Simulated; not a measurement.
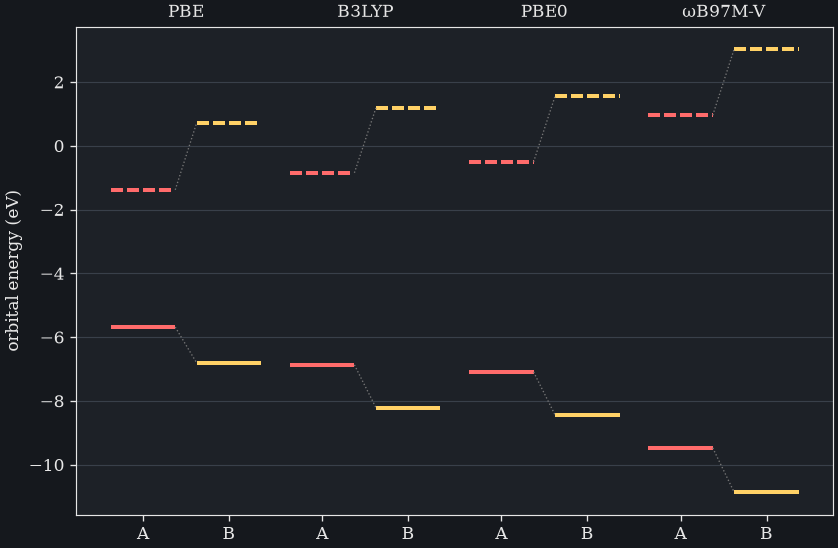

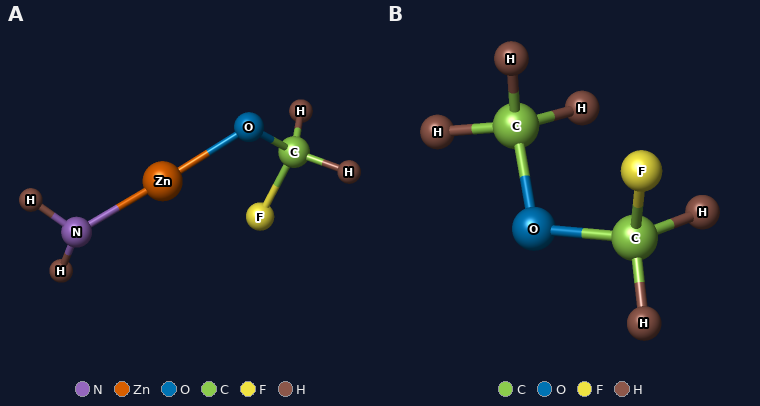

One change: A, CH₄FNOZn (SMILES [NH2][Zn][O]CF), becomes B, C₂H₅FO (SMILES COCF). ZnNH₂ (bound through Zn) on O is replaced by CH₃. HOMO (solid) and LUMO (dashed) computed in def2-TZVPP at PBE0-D4/def2-TZVP geometries, both minima by their frequencies, gas phase. Empty levels above zero depend strongly on the basis.

### What does the change do to HOMO and LUMO?

PBE: the HOMO falls by 1.13 eV, the LUMO rises by 2.11 eV, and the separation goes from 4.31 to 7.54 eV. B3LYP: the HOMO falls by 1.34 eV, the LUMO rises by 2.03 eV, and the separation goes from 6.02 to 9.40 eV. PBE0: the HOMO falls by 1.35 eV, the LUMO rises by 2.06 eV, and the separation goes from 6.59 to 10.00 eV. ωB97M-V: the HOMO falls by 1.40 eV, the LUMO rises by 2.08 eV, and the separation goes from 10.43 to 13.91 eV.

### Do the functionals agree on the effect?

They agree on the direction for both levels; the HOMO shift lies between −1.40 and −1.13 eV and the LUMO shift between 2.03 and 2.11 eV, while the separations themselves differ by up to 6.4 eV between functionals.

Known limits of this run: one conformer of each flexible molecule.
